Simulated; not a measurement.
# Hf2C(OH)2 MXene monolayer in a perpendicular field

Wanted: the out-of-plane response of the Hf2C(OH)2 MXene monolayer. A positive field points along +c.

Main program and level: unnamed code; plane-wave DFT, PBE-D3(BJ), built-in PAW.

## 1. Set-up

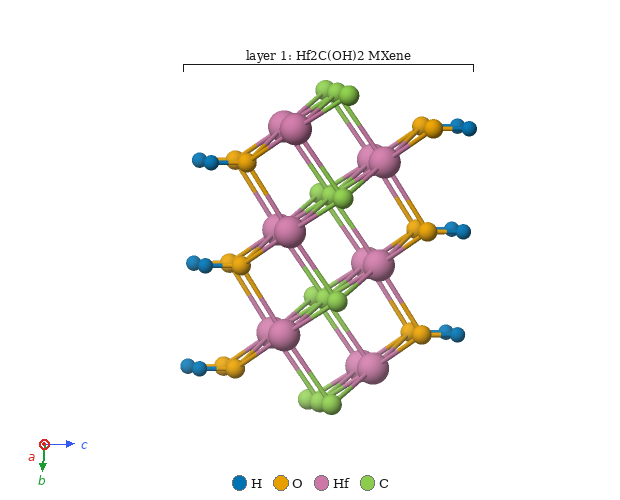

The starting structure, seen from the side, with the c axis across the page (hydrogen blue, oxygen orange, hafnium pink, carbon green). 2×3×1 cells are drawn. Some periodic images of atoms are drawn too.

The cell holds 7 atoms: 2 H, 2 O, 2 Hf and 1 C. Its edges and angles: a = 3.289 Å, b = 3.289 Å, c = 44.813 Å, α = 90.0°, β = 90.0°, γ = 120.0°. Vacuum lies along c.

## 2. Relaxation

The starting cell is a guess, so the in-plane lattice and the atoms are relaxed first, with the slab cut off from its images along the normal.

The input, input.yaml:

```yaml
crystal:
  lattice:
    - [3.289, 0.0, 0.0]
    - [-1.6445, 2.848357553, 0.0]
    - [0.0, 0.0, 44.8129467943]
  atoms:
    - { symbol: H, position: [0.3333333333, 0.6666666667, 0.4228688662] }
    - { symbol: O, position: [0.3333333333, 0.6666666667, 0.4447375463] }
    - { symbol: Hf, position: [0.6666666667, 0.3333333333, 0.4710406955] }
    - { symbol: C, position: [0.0, 0.0, 0.5] }
    - { symbol: Hf, position: [0.3333333333, 0.6666666667, 0.5289593045] }
    - { symbol: O, position: [0.6666666667, 0.3333333333, 0.5552624537] }
    - { symbol: H, position: [0.6666666667, 0.3333333333, 0.5771311338] }
  periodic: [true, true, false]
kpoints:
  mp_grid: { grid: [12, 12, 1] }
hamiltonian:
  xc: pbe
  dispersion: d3bj
scf:
  occupations: { method: fermi_dirac, width: 0.05 }
  convergence: { dr2_threshold: 1.0e-09 }
relax:
  f_tol: 0.004
  max_steps: 90
  cell: {}
output:
  write_potential: true
  write_density: true
  volumetric_format: npy
```

Started as:

```sh
$ dft run input.yaml --threads 2 --pin off --max-ram 3072MiB --backend cpu --events-out ev --progress --plain --runs-dir out
```

Numbers of over 12 decimals in the logs are rounded to 6 here.

What it wrote:

```text
Warning: relax.cell: scf.convergence.dr2_threshold = 1e-9 eV is looser than the 2.44714371352e-10 eV advised for a relaxation that steers and ends on the stress (1e-10 eV for each atom of the cell: 7, times the square of relax.cell.stress_2d_tol = 0.05 N/m over 16.9 Å (the atoms' height at the walk's start and 5 Å past either face), 2.956e-2 GPa, over a crystal's default 0.05). What an SCF threshold leaves in a stress goes as its square root, and in the free energy as the threshold itself, and one threshold admits the most on a small cell: [figures from the program's tests cut] Set scf.convergence.dr2_threshold to 2.44714371352e-10 eV or tighter. [rest of the remark cut]
Engine: dft, x86_64-unknown-linux-gnu
Pseudopotentials: kind: paw
Pseudopotential: H, paw, valence charge 1, recommended cutoff 420 eV (normal), H.paw
Pseudopotential: O, paw, valence charge 6, recommended cutoff 420 eV (normal), O.paw
Pseudopotential: Hf, paw, valence charge 26, recommended cutoff 420 eV (normal), Hf.paw
Pseudopotential: C, paw, valence charge 4, recommended cutoff 420 eV (normal), C.paw
Functional definition: PBE
  parameter kappa = 0.804
  parameter beta = 0.066725
  exchange = pbe_x(kappa = kappa, mu = beta*pi^2/3)
  correlation = pbe_c(beta = beta)
Crystal: 7 atoms, lattice volume = 419.819 Å³
Basis set: ecut = 420 eV, 8369 PW (Γ), exchange–correlation on 48×48×600 points (8 copies of the dense FFT grid, shifted against one another)
Bands: 42, of which v1, the nominal top of the filled ones, is band 35 counted from 1 (34 counted from 0)
Symmetry: 12 space group operations
Space group: P-3m1 (ITA 164), of the structure as read, at distance tolerance 7.5e-5 Å
k-points: 19 of 144
Non-local potential: H, projectors of the file, l = 0: 2, l = 1: 1
Non-local potential: O, projectors of the file, l = 0: 2, l = 1: 2, l = 2: 1
Non-local potential: Hf, projectors of the file, l = 0: 3, l = 1: 2, l = 2: 2, l = 3: 3
Non-local potential: C, projectors of the file, l = 0: 2, l = 1: 2, l = 2: 1
PAW form: soft (Blöchl's): semilocal exchange-correlation on the pseudo side does not see the compensation charge
PAW one-centre angular grid: H, 110 points (default); XC on 64 Gauss nodes
PAW one-centre angular grid: O, 110 points (default); XC on 64 Gauss nodes
PAW one-centre angular grid: Hf, 590 points (default); XC on 64 Gauss nodes
PAW one-centre angular grid: C, 110 points (default); XC on 64 Gauss nodes
Initial density: superposition of atomic densities (neutral atoms: chi_scale 0, normalization atom), corrected by the library's trained network
Initial wavefunctions: pseudopotential atomic-orbital guess
Functional: x = pbe(κ = 0.804, μ = 0.219515), c = pbe(β = 0.066725)
SCF iter   1: F=—  HF=-32865.807982 eV  |F-HF|=—  |Δ(HF+E_count)|=         —  Δρ=3.61e-3  dr2=5.92e-1  ethr=1.77e-3  ⟨swp⟩=13.7  Hψ=4950  notcnv=0
preconditioner: auto → LDOS  [insulator: Δε(μ)=0.129 eV  Ē_g=16.877 eV  σ=0.050 eV  W_gap=0.53  n_scr=28 (ndim 8)  ℏωp=14.7 eV  f_vac=0.799  D(μ)=0.90/eV (n_scr^D=8)  ε∞_Penn≈1.8  β→1.0]
SCF iter   2: F=—  HF=-32865.753884 eV  |F-HF|=—  |Δ(HF+E_count)|=   5.41e-2  Δρ=4.11e-3  dr2=1.20e-1  ethr=8.46e-4  ⟨swp⟩=4.6  Hψ=1577  notcnv=0  defer=22
SCF iter   3: F=—  HF=-32865.734641 eV  |F-HF|=—  |Δ(HF+E_count)|=   1.92e-2  Δρ=2.11e-3  dr2=5.65e-2  ethr=1.72e-4  ⟨swp⟩=5.3  Hψ=1574  notcnv=0  defer=24
SCF iter   4: F=—  HF=-32865.727287 eV  |F-HF|=—  |Δ(HF+E_count)|=   7.35e-3  Δρ=6.84e-4  dr2=1.14e-2  ethr=8.07e-5  ⟨swp⟩=3.5  Hψ=1332  notcnv=0  defer=23
SCF iter   5: F=—  HF=-32865.726146 eV  |F-HF|=—  |Δ(HF+E_count)|=   1.14e-3  Δρ=2.67e-4  dr2=5.83e-4  ethr=1.63e-5  ⟨swp⟩=4.4  Hψ=1662  notcnv=0  defer=21
SCF iter   6: F=—  HF=-32865.726243 eV  |F-HF|=—  |Δ(HF+E_count)|=   9.71e-5  Δρ=8.48e-5  dr2=1.11e-4  ethr=8.33e-7  ⟨swp⟩=3.4  Hψ=1734  notcnv=0  defer=21
SCF iter   7: F=—  HF=-32865.726302 eV  |F-HF|=—  |Δ(HF+E_count)|=   5.89e-5  Δρ=5.28e-5  dr2=3.88e-5  ethr=1.59e-7  ⟨swp⟩=2.9  Hψ=1629  notcnv=0  defer=21
SCF iter   8: F=—  HF=-32865.726263 eV  |F-HF|=—  |Δ(HF+E_count)|=   3.84e-5  Δρ=2.38e-5  dr2=3.04e-6  ethr=5.54e-8  ⟨swp⟩=3.2  Hψ=1813  notcnv=0  defer=21
SCF iter   9: F=—  HF=-32865.726072 eV  |F-HF|=—  |Δ(HF+E_count)|=   1.91e-4  Δρ=1.74e-5  dr2=2.71e-6  ethr=4.35e-9  ⟨swp⟩=4.1  Hψ=2087  notcnv=0  defer=21
SCF iter  10: F=—  HF=-32865.726072 eV  |F-HF|=—  |Δ(HF+E_count)|=   2.94e-7  Δρ=9.05e-6  dr2=3.08e-7  ethr=3.88e-9  ⟨swp⟩=2.6  Hψ=1447  notcnv=0  defer=21
SCF iter  11: F=—  HF=-32865.726072 eV  |F-HF|=—  |Δ(HF+E_count)|=   5.50e-8  Δρ=1.35e-6  dr2=1.30e-8  ethr=4.40e-10  ⟨swp⟩=3.3  Hψ=1971  notcnv=0  defer=21
SCF iter  12: F=-32865.726072 eV  HF=-32865.726072 eV  |F-HF|=1.60e-8  |Δ(HF+E_count)|=   1.56e-9  Δρ=4.69e-7  dr2=6.21e-10  ethr=1.43e-12  ⟨swp⟩=11.3  Hψ=8784  notcnv=0
SCF 1 converged in 12 iterations: F = -32865.726072 eV  dr2 = 6.21e-10
  greatest PAW one-centre occupation: 0.998 electrons in one spin orbital (limit 2), on the Hf atom at site 4 (counted from 0), in its partial waves of l = 0
relax step   1: F+E_penalty+E_count = -32865.72607208 eV  Δ(F+E_penalty+E_count) = +0.000e0 eV  max|allowed force component| = 3.058e0 eV/Å  Δτ_max = 0.0000 Å  P = -0.932 N/m  Ω = 419.819 Å³  fix = [c, alpha, beta]  reactions: c -0.000 N/m  (12 SCF iters, accepted)
Crystal: 7 atoms, lattice volume = 414.349 Å³
Basis set: ecut = 420 eV, 8261 PW (Γ), exchange–correlation on 48×48×600 points (8 copies of the dense FFT grid, shifted against one another)
Initial density: handed on by an earlier stage of this run
Initial wavefunctions: those handed on with the density
iter 1 solved again at ethr=1.35e-3 eV; its pass at ethr=3.10e-3 eV (dr2=9.42e-1 eV) is discarded
SCF iter   1: F=—  HF=-32866.002126 eV  |F-HF|=—  |Δ(HF+E_count)|=         —  Δρ=9.40e-3  dr2=9.56e-1  ethr=1.35e-3  ⟨swp⟩=2.1  Hψ=5530  notcnv=0
preconditioner: auto → LDOS  [metal: Δε(μ)=0.113 eV  Ē_g=17.182 eV  σ=0.050 eV  W_gap=0.50  n_scr=28 (ndim 8)  ℏωp=14.8 eV  f_vac=0.799  D(μ)=0.53/eV (n_scr^D=6)  β→1.0]
SCF iter   2: F=—  HF=-32868.597824 eV  |F-HF|=—  |Δ(HF+E_count)|=    2.60e0  Δρ=2.10e-2  dr2=6.96e1  ethr=1.35e-3  ⟨swp⟩=8.7  Hψ=3221  notcnv=0  defer=31  recentre
SCF iter   3: F=—  HF=-32865.911075 eV  |F-HF|=—  |Δ(HF+E_count)|=    2.69e0  Δρ=5.98e-3  dr2=5.92e-1  ethr=1.35e-3  ⟨swp⟩=7.3  Hψ=2468  notcnv=0  defer=19
SCF iter   4: F=—  HF=-32865.841150 eV  |F-HF|=—  |Δ(HF+E_count)|=   6.99e-2  Δρ=4.09e-3  dr2=2.29e-1  ethr=8.45e-4  ⟨swp⟩=3.9  Hψ=1194  notcnv=0  defer=27
[...]
[... from here on, the SCF cycles and remarks between the steps are left out ...]
relax step   4: F+E_penalty+E_count = -32866.11717250 eV  Δ(F+E_penalty+E_count) = -1.883e-2 eV  max|allowed force component| = 2.576e-1 eV/Å  Δτ_max = 0.0610 Å  P = -0.122 N/m  Ω = 412.780 Å³  energy of the carried Pulay correction = +4.360e-3 eV  fix = [c, alpha, beta]  reactions: c -0.000 N/m  (12 SCF iters, accepted)
relax step   5: F+E_penalty+E_count = -32866.11857446 eV  Δ(F+E_penalty+E_count) = -1.402e-3 eV  max|allowed force component| = 2.434e-1 eV/Å  Δτ_max = 0.0144 Å  P = +0.164 N/m  Ω = 413.589 Å³  energy of the carried Pulay correction = +3.855e-3 eV  fix = [c, alpha, beta]  reactions: c +0.000 N/m  (10 SCF iters, accepted)
relax step   6: F+E_penalty+E_count = -32866.11975206 eV  Δ(F+E_penalty+E_count) = -1.178e-3 eV  max|allowed force component| = 1.100e-2 eV/Å  Δτ_max = 0.0041 Å  P = +0.073 N/m  Ω = 413.871 Å³  energy of the carried Pulay correction = +3.679e-3 eV  fix = [c, alpha, beta]  reactions: c +0.000 N/m  (8 SCF iters, accepted)
relax step   7: F+E_penalty+E_count = -32866.11970672 eV  Δ(F+E_penalty+E_count) = +4.533e-5 eV  max|allowed force component| = 4.260e-3 eV/Å  Δτ_max = 0.0007 Å  P = +0.020 N/m  Ω = 413.975 Å³  energy of the carried Pulay correction = +3.615e-3 eV  fix = [c, alpha, beta]  reactions: c +0.000 N/m  (7 SCF iters, accepted)
relax step   8: F+E_penalty+E_count = -32866.11968616 eV  Δ(F+E_penalty+E_count) = +2.057e-5 eV  max|allowed force component| = 5.397e-4 eV/Å  Δτ_max = 0.0004 Å  P = +0.001 N/m  Ω = 414.012 Å³  energy of the carried Pulay correction = +3.591e-3 eV  fix = [c, alpha, beta]  reactions: c +0.000 N/m  (6 SCF iters, accepted)
relax step   9: F+E_penalty+E_count = -32866.11642874 eV  Δ(F+E_penalty+E_count) = +3.257e-3 eV  max|allowed force component| = 5.363e-4 eV/Å  Δτ_max = 0.0000 Å  P = -0.063 N/m  Ω = 414.012 Å³  fix = [c, alpha, beta]  reactions: c -0.000 N/m  stress off target by 6.31e-2 N/m on what of the cell is left free  SCF on the basis re-selected at this cell (its energy is not comparable with the rows above)  (5 SCF iters)
relax step  10: F+E_penalty+E_count = -32866.11659591 eV  Δ(F+E_penalty+E_count) = -1.672e-4 eV  max|allowed force component| = 1.354e-3 eV/Å  Δτ_max = 0.0008 Å  P = -0.002 N/m  Ω = 413.761 Å³  energy of the carried Pulay correction = +1.562e-4 eV  fix = [c, alpha, beta]  reactions: c -0.000 N/m  (6 SCF iters, accepted)
iter 1 solved again at ethr=1.12e-7 eV; its pass at ethr=3.10e-3 eV (dr2=7.82e-5 eV) is discarded
SCF iter   1: F=—  HF=-32866.116532 eV  |F-HF|=—  |Δ(HF+E_count)|=         —  Δρ=2.26e-6  dr2=4.85e-9  ethr=1.12e-7  ⟨swp⟩=7.1  Hψ=8966  notcnv=0
eigensolver tolerance schedule: the retry pair's looser diagonalisation over-reported the residual by 16116.78 of it (diagonalisation noise at 1.39 of the residual, at the tolerance the schedule requests for it); recorded, not acted on — ethr = c·dr2/N_el stays at c = 1.0e-1
preconditioner: auto → LDOS  [metal: Δε(μ)=0.054 eV  Ē_g=16.999 eV  σ=0.050 eV  W_gap=0.25  n_scr=28 (ndim 8)  ℏωp=14.8 eV  f_vac=0.806  D(μ)=2.52/eV (n_scr^D=14)  β→1.0]
SCF iter   2: F=—  HF=-32866.116429 eV  |F-HF|=—  |Δ(HF+E_count)|=   1.03e-4  Δρ=1.15e-6  dr2=6.77e-9  ethr=6.93e-12  ⟨swp⟩=6.3  Hψ=3713  notcnv=0
SCF iter   3: F=—  HF=-32866.116429 eV  |F-HF|=—  |Δ(HF+E_count)|=   2.49e-9  Δρ=3.63e-7  dr2=1.78e-9  ethr=6.93e-12  ⟨swp⟩=2.8  Hψ=1590  notcnv=0
SCF iter   4: F=-32866.116429 eV  HF=-32866.116429 eV  |F-HF|=1.22e-9  |Δ(HF+E_count)|=  8.00e-11  Δρ=1.51e-7  dr2=9.79e-10  ethr=1.43e-12  ⟨swp⟩=16.2  Hψ=8522  notcnv=0
SCF 11 converged in 4 iterations: F = -32866.116429 eV  dr2 = 9.79e-10
relax step  11: F+E_penalty+E_count = -32866.11642908 eV  Δ(F+E_penalty+E_count) = +1.668e-4 eV  max|allowed force component| = 1.331e-3 eV/Å  Δτ_max = 0.0000 Å  P = -0.004 N/m  Ω = 413.761 Å³  fix = [c, alpha, beta]  reactions: c -0.000 N/m  stress off target by 3.87e-3 N/m on what of the cell is left free  SCF on the basis re-selected at this cell (its energy is not comparable with the rows above)  (4 SCF iters)
basis re-selected at this cell: Δ(F+E_penalty+E_count) = +1.668e-4 eV, ΔP = -0.002 N/m vs the last step (what re-selecting the basis moved, of the pressure what is left beyond the Pulay correction that the steps carried, after the strain that the cell walked since its last selection, with what the two solves' SCF thresholds leave and, on support functions, any second-order correction that the steps lacked; it is no m [...]
WARN: The output density's exchange-correlation potential varies sharply where the density is thin. Do not read a vacuum level from v_tot or v_xc, or from such a field of the output density. On a cell that repeats whose density bears no net charge and no dipole along the vacuum's axis use v_es (v_loc + v_h of the components); under efield.dipole_correction with no amplitude use v_es + v_field, which holds any externa [...]
SCF converged after 4 iterations
Free energy (F): -32866.116429 eV
Harris-Foulkes:  -32866.116429 eV  (|F-HF|=1.22e-9)
Internal energy: -32866.096704 eV  (E = F + TS)
E sigma→0 (E₀):  -32866.106567 eV
Entropy (-TS):   -0.019725 eV (-2.818 meV/atom)
Fermi energy:    -2.336506 eV
--- Per-component energies (eV) ---
  E_band       = -1367.332988
  E_kinetic    = 1317.364261
  E_local      = -457521.048104  (includes V_loc(G=0)·N_el)
  E_nonlocal   = -2361.273859
  E_hartree    = 227617.546371
  E_xc         = -814.419302
  E_vxc        = -804.699167  (∫ρ·V_xc dr)
  E_paw        = -14271.909368  (= ΣΔE_a)
  E_vpaw       = 2767.207444  (= ΣTr[D̂ρ^β])
  E_aug_tail   = 0.002524  (compensation charges beyond the density's cutoff)
  E_ewald      = 213168.708759
  E_disp       = -1.067985  (pairwise vdW)
  E_smearing   = -0.019725  (= −TS)
  E_closure    = 0.000000  (closes the sum)
  Σ components = -32866.116429   (vs F -32866.116429, Δ=0.00e0)
--- Forces (eV/Å), atoms counted from 1 ---
  atom   1  H      0.00000000     0.00000000     0.00017475
  atom   2  O      0.00000000     0.00000000     0.00000207
  atom   3  Hf     0.00000000    -0.00000000     0.00133146
  atom   4  C     -0.00000000     0.00000000     0.00000000
  atom   5  Hf    -0.00000000     0.00000000    -0.00133146
  atom   6  O      0.00000000    -0.00000000    -0.00000207
  atom   7  H     -0.00000000    -0.00000000    -0.00017475
  max |Σ_I F_I| component: 2.78e-17 eV/Å
--- 2D stress c σ (N/m, compression-positive) ---
       -0.003871      -0.000000      -0.000000
        0.000000      -0.003871       0.000000
       -0.000000       0.000000      -0.000000
  P = ½ c Tr σ = -0.0039 N/m
--- Band table (eV; the first three rows and the last of 19) ---
  k-point 0: bands = [... 31 lower, -7.5037, -5.2760, -5.2760, -2.6368, -2.4858, -1.9443, -1.9443, -1.9187, ... 3 higher]
  k-point 1: bands = [... 31 lower, -7.2643, -5.6176, -5.3396, -2.4985, -2.4005, -2.2836, -1.7658, -1.7524, ... 3 higher]
  k-point 2: bands = [... 31 lower, -6.9218, -6.3067, -5.4620, -2.9498, -2.1587, -2.1272, -1.3360, -1.2703, ... 3 higher]
  k-point 18: bands = [... 31 lower, -6.9030, -6.9030, -5.9953, -1.4062, -1.0590, -1.0590, 0.9906, 0.9906, ... 3 higher]
  the weakly bound empty levels are not read free of the cell's end (no_gap_told)
--- Relaxed structure (9 steps of the walk, 9 accepted, 2 SCFs on fresh bases) ---
  F+E_penalty+E_count = -32866.11642908 eV   max|allowed force component| = 1.331e-3 eV/Å   (the final SCF, on the basis selected at the relaxed cell)
  cell:  # Å, volume = 413.7609 Å³
    - [3.265184, 0, 0]
    - [-1.632592, 2.827732, 0]
    - [0, 0, 44.8129467943]
  atoms:
    - { symbol: H, position: [0.333333, 0.666667, 0.421001] }
    - { symbol: O, position: [0.333333, 0.666667, 0.442768] }
    - { symbol: Hf, position: [0.666667, 0.333333, 0.472898] }
    - { symbol: C, position: [0, 0, 0.5] }
    - { symbol: Hf, position: [0.333333, 0.666667, 0.527102] }
    - { symbol: O, position: [0.666667, 0.333333, 0.557232] }
    - { symbol: H, position: [0.666667, 0.333333, 0.578999] }
```

Run time: 89 s. Hardware: 2 threads of Intel Xeon 6975P-C (Granite Rapids), shared host; peak memory 0.85 GiB; 2.9 min of CPU time.

The steps of the relaxation:

| step | energy less that of the first step (eV) | largest force component (eV/Å) | volume (Å³) |
| --- | --- | --- | --- |
| 1 | 0.0000 | 3.0577 | 419.82 |
| 2 | -0.0785 | 3.1259 | 414.35 |
| 3 | -0.3723 | 0.1614 | 407.78 |
| 4 | -0.3911 | 0.2576 | 412.78 |
| 5 | -0.3925 | 0.2434 | 413.59 |
| 6 | -0.3937 | 0.0110 | 413.87 |
| 7 | -0.3936 | 0.0043 | 413.97 |
| 8 | -0.3936 | 0.0005 | 414.01 |
| 9* | -0.3904 | 0.0005 | 414.01 |
| 10 | -0.3905 | 0.0014 | 413.76 |
| 11* | -0.3904 | 0.0013 | 413.76 |

Relaxation steps marked * repeat the geometry before them on a plane-wave basis chosen anew for their cell, so energy and pressure can jump there.

Forces are held to the 12 operations that the run works with; a distortion that breaks them can't arise in this run.

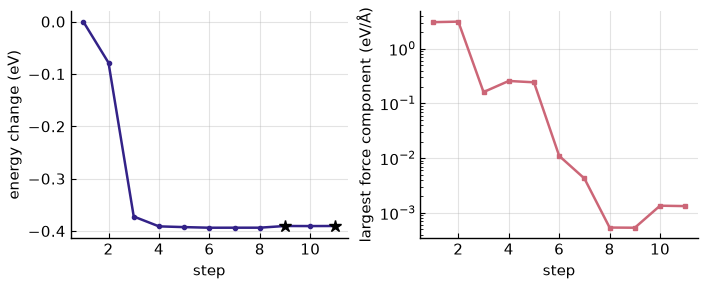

Energy and largest force along the relaxation. Stars mark steps on a basis chosen anew.

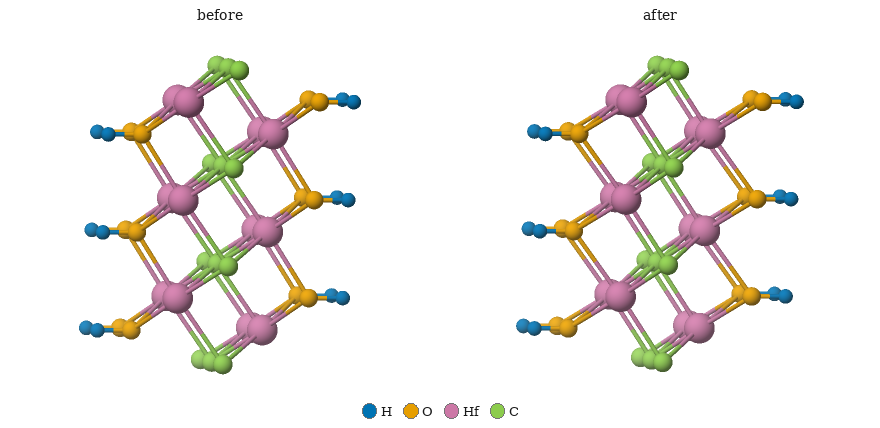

Before and after, at one scale.

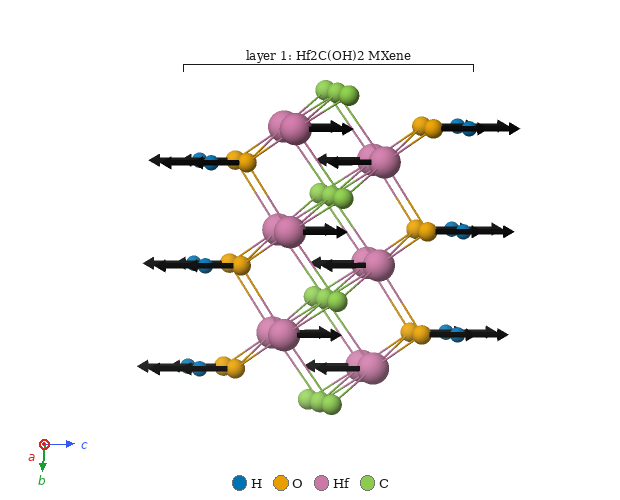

Displacements in the relaxation, exaggerated, measured against the changing cell; the longest in the cell stands for 0.09 Å. 2×3×1 cells are drawn. Some periodic images of atoms are drawn too.

| cell as run | before | after | change |
| --- | --- | --- | --- |
| a (Å) | 3.289 | 3.265 | -0.7 % |
| b (Å) | 3.289 | 3.265 | -0.7 % |

The atoms that moved most (Å, along periodic axes as changes of fractional coordinates times the final cell, across vacuum about the mean position):

| atom | dx | dy | dz | length |
| --- | --- | --- | --- | --- |
| O2 | 0.000 | 0.000 | -0.088 | 0.088 |
| O6 | 0.000 | 0.000 | 0.088 | 0.088 |
| H1 | 0.000 | 0.000 | -0.084 | 0.084 |
| H7 | 0.000 | 0.000 | 0.084 | 0.084 |
| Hf5 | 0.000 | 0.000 | -0.083 | 0.083 |
| Hf3 | 0.000 | 0.000 | 0.083 | 0.083 |

Numbers from this step:

```
energy at zero smearing : -32866.1066 eV
```

The lattice constant a goes from 3.289 to 3.265 Å.

[end of part 1 of 2]

[Logs are printed without paths, hosts, clocks, repeated set-up lines and the standing remarks that a program may print on its own settings, such as how far it seeks lower states.]

[Hosts, paths, dates, database ids (printed as entryN), source tags and the programs' standing remarks are cut or masked in the printed files.]

[Maps of the electrostatic potential energy from the program leave out the sawtooth potential of an applied field or a dipole correction, so their vacuum need not be flat; planar profiles and work functions include it.]
